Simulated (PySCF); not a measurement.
**C₂H₂···CO: density, localisation and related maps**

The calculation's input:

```
{"job": {"kind": "inter", "xc": "wB97M-D3(BJ)", "basis": "def2-TZVPD", "pairs": false}, "charge": 0, "multiplicity": 1, "parts": [{"atoms": "0-3", "charge": 0, "multiplicity": 1}, {"atoms": "4-5", "charge": 0, "multiplicity": 1}]}
C      0.649579    -0.035972     0.198519
C     -0.535489     0.103906     0.098353
H      1.703410    -0.155151     0.291342
H     -1.588610     0.225618    -0.004425
C     -2.607242    -0.022658    -2.754689
O     -2.328682    -0.221025    -3.824287
```

Launched as:

```sh
OMP_NUM_THREADS=1 python cluster_run.py task.json out
```

Geometry: PBE0-D3(BJ)/def2-TZVPD.

Level of theory: wB97M-D3(BJ)/def2-TZVPD, SCF density, gas phase in PySCF 2.14.0.

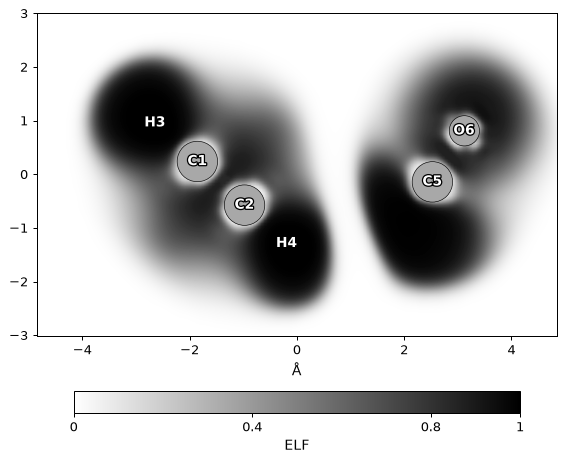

Figure 1. ELF on the molecular plane. Grey discs cover the atomic cores.

What do the fields say about this system?

Answer. Atoms in the plane: C, H and O. C5···H4 (2.94 Å): the ELF dips to about 0 between them (a weak contact between the two molecules). C–O (1.12 Å): the ELF peaks at about 0.85 between the atoms (a multiple bond). C–C (1.20 Å): the ELF peaks at about 0.85 between the atoms; a multiple bond. C–H (1.06 Å): the ELF climbs to about 1 towards the hydrogen, as it does in any bond to H; an ordinary covalent bond to hydrogen. The ELF also peaks beside C5 and O6, away from the bonds: lone-pair regions.

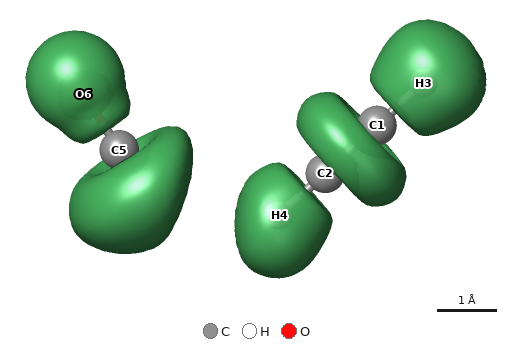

Figure 2. Isosurface of the ELF at 0.75 (green), seen at a tilt. Core shells and regions of very low density are left out.

Identify the bonds, lone pairs and shells in this picture.

Answer. At this value the surface marks out one region between bonded C–C atoms (shared pairs), two regions around hydrogen nuclei, one region on O in which the atom's valence shell and bonds are merged and one lobe on C, pointing away from the bonds (lone pairs).

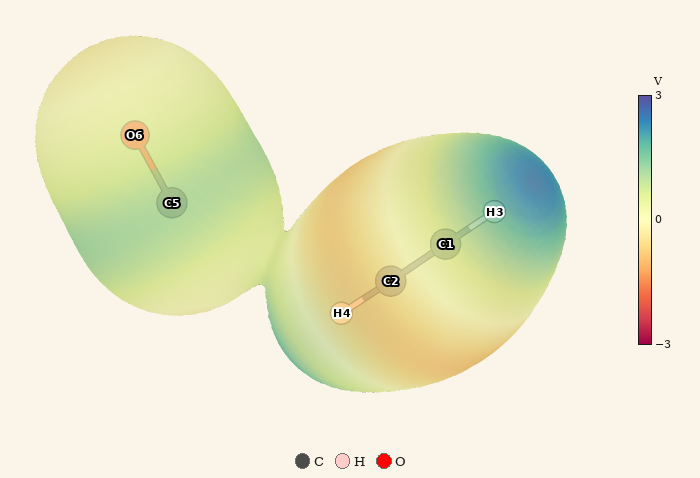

Figure 3. The molecular electrostatic potential painted on the density surface at 0.004 e/bohr³, seen at a tilt; the colour scale runs from red (negative) to blue (positive).

Which sites attract a positive test charge, and which a negative one?

Answer. A positive charge is drawn to the negative regions and a negative charge to the positive ones. The most negative region (about −0.8 V) lies over C1 and C2, the most positive (about +2.4 V) over H3.

What dipole moment does the calculation give?

Answer. Its dipole moment is 0.13 D.

The PySCF run behind this (6 atoms in its input) took 41 s (wall time) on one thread of Arm Neoverse N1, with a peak memory of 0.76 GiB. The host was shared with other jobs.
